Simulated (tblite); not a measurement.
**Run report: C6H11BS2Si, frequency calculation**

The run: frequency calculation of C6H11BS2Si. Method and program: GFN2-xTB harmonic vibrations, gas phase (tblite 0.8.0).

It belongs to a series of runs on one base structure; here: H on C replaced by 2-thienyl.

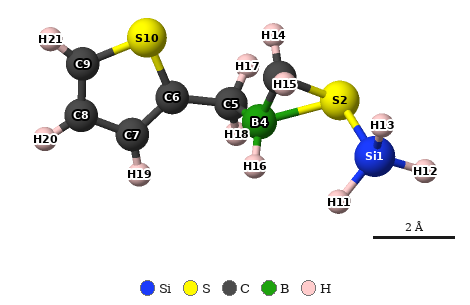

The input geometry (ball-and-stick view, seen at a tilt; atoms are numbered from 1 in the order of the input).

Input file:
```
{"job": {"kind": "ir", "xc": "GFN2-xTB", "basis": "xTB"}, "charge": 0, "multiplicity": 1}
Si     4.024410    -0.342340     0.849941
S      2.657701     0.794144    -0.401920
C      1.281131     1.124354     0.781260
B      0.823579    -0.096010    -0.073549
C     -0.196180     0.144654    -1.295473
C     -1.586475     0.041961    -0.772342
C     -2.392787    -1.050888    -0.707937
C     -3.637520    -0.797196    -0.084993
C     -3.763410     0.487056     0.326233
S     -2.357647     1.414879    -0.040252
H      3.406737    -1.602883     1.234568
H      5.177918    -0.500900    -0.019723
H      4.274641     0.506536     2.010272
H      0.891350     2.116449     0.582748
H      1.623827     1.037452     1.806428
H      0.985455    -1.188761     0.329169
H     -0.053038     1.128836    -1.746420
H     -0.067835    -0.602602    -2.081262
H     -2.109312    -2.012308    -1.098636
H     -4.402171    -1.543040     0.044100
H     -4.589293     0.957550     0.821425
```

The first line tells a small driver script what to run in tblite; the rest is the geometry in Å.

Run on 1 CPU thread, shared host.

Launch command:
```bash
OMP_NUM_THREADS=1 python <driver script> task.json out
```

Output:
```
mode    cm-1     km/mol
  1      24.5      0.05
  2      28.4      0.62
  3      51.1      0.66
  4      52.9      1.57
  5      98.6      0.59
  6     150.6     10.64
  7     172.2      0.39
  8     239.7      1.44
  9     272.8      3.55
 10     342.9     46.22
 11     354.9     39.70
 12     462.8     20.20
 13     476.0     47.82
 14     529.4      6.39
 15     532.2     32.88
 16     557.3     30.66
 17     567.5     22.41
 18     650.8      3.59
 19     689.5      4.74
 20     724.5    139.48
 21     729.9     16.49
 22     731.4      6.73
 23     742.1     33.49
 24     759.5    365.13
 25     765.1    272.33
 26     807.2      7.94
 27     819.1     49.16
 28     827.0     62.16
 29     843.5      2.23
 30     846.5     27.07
 31     951.3      6.77
 32     981.0      7.13
 33    1011.6     14.73
 34    1055.1     34.79
 35    1063.1      4.36
 36    1076.2      0.81
 37    1095.9     14.76
 38    1168.4     45.35
 39    1184.2     56.97
 40    1213.7     12.17
 41    1232.9    121.44
 42    1344.2      7.74
 43    1440.7     11.27
 44    1473.5     12.43
 45    1485.4     32.47
 46    1575.1     11.85
 47    2305.6    197.26
 48    2339.1    144.43
 49    2362.8    191.22
 50    2592.1    107.74
 51    2969.4     32.67
 52    2978.0     27.97
 53    3026.9     24.16
 54    3046.5     11.39
 55    3116.4     22.65
 56    3126.8     40.31
 57    3161.3     13.91
```

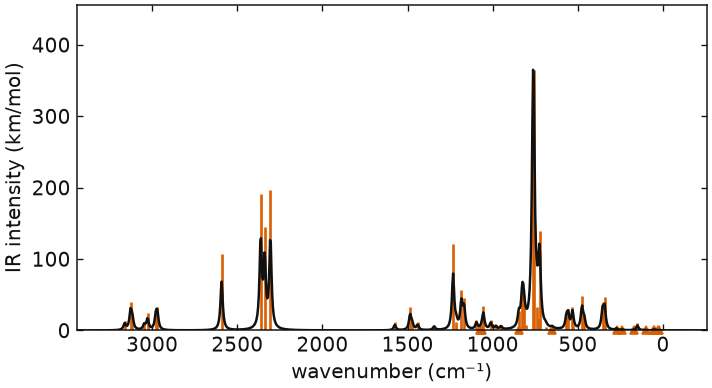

Harmonic infrared spectrum, unscaled: sticks (degenerate modes added up, dark ones marked on the axis) with a Lorentzian envelope of 16 cm⁻¹ full width, scaled to the tallest stick. 57 modes from 24 to 3161 cm⁻¹, none imaginary. The strongest line is at 760 cm⁻¹ (365 km/mol).

Summary:

| quantity | value |
| --- | --- |
| outcome | converged |
| total energy | −759.4537 eV |
| zero-point energy | 93.2470 kcal/mol |
| wall time | 2.3 s |
| peak memory | 0.18 GiB |

Hardware used: one thread of Arm Neoverse N1. The machine was shared with other jobs.
